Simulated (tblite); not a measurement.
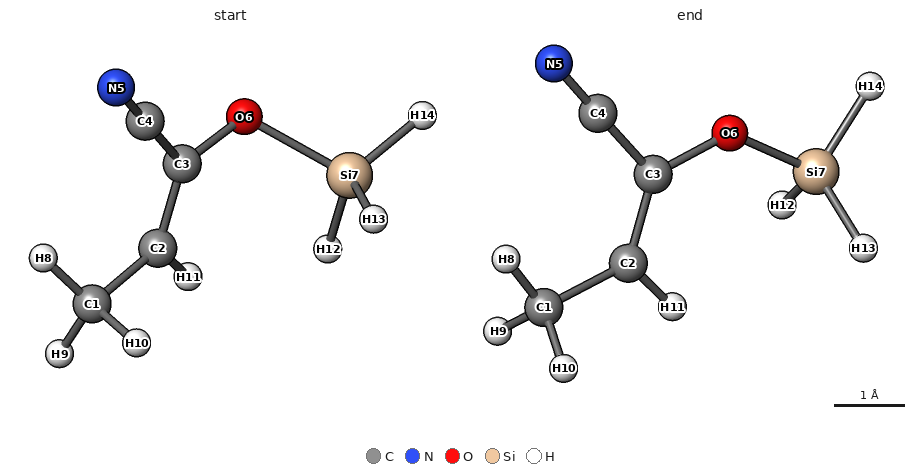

The structure of C4H7NOSi before (left) and after (right) a relaxation, at one scale.

A ball-and-stick model, seen at a tilt.

All numbers below come from GFN2-xTB geometry optimisation, gas phase (tblite). 

Q: Describe what moved and what it gained.

A: The atom that moves furthest after the best rigid fit is H13 (0.97 Å). By element the largest moves are H 0.97 Å, N 0.76 Å, O 0.63 Å, C 0.44 Å, Si 0.17 Å. Some distances before and after: O6–Si7 1.759 → 1.629 Å, C3–O6 1.397 → 1.350 Å, Si7–H13 1.497 → 1.464 Å, C1–H10 1.120 → 1.090 Å. Among the angles between lasting bonds that change: C3–O6–Si7 115.0° → 133.1°, O6–Si7–H14 113.6° → 98.6°, C2–C3–O6 115.6° → 125.5°. Among other motions, groups turn about C3–O6 by about 55°, C1–C2 by about 35°. After 117 geometry steps the energy has fallen by 17.0 kcal/mol.

Timing: a run of the GFN2-xTB geometry optimisation behind this (14 atoms in its input) needed 1 s of wall time on one thread of Intel Xeon at 2.7 GHz, with a peak memory of 0.18 GiB. The host was shared with other jobs.
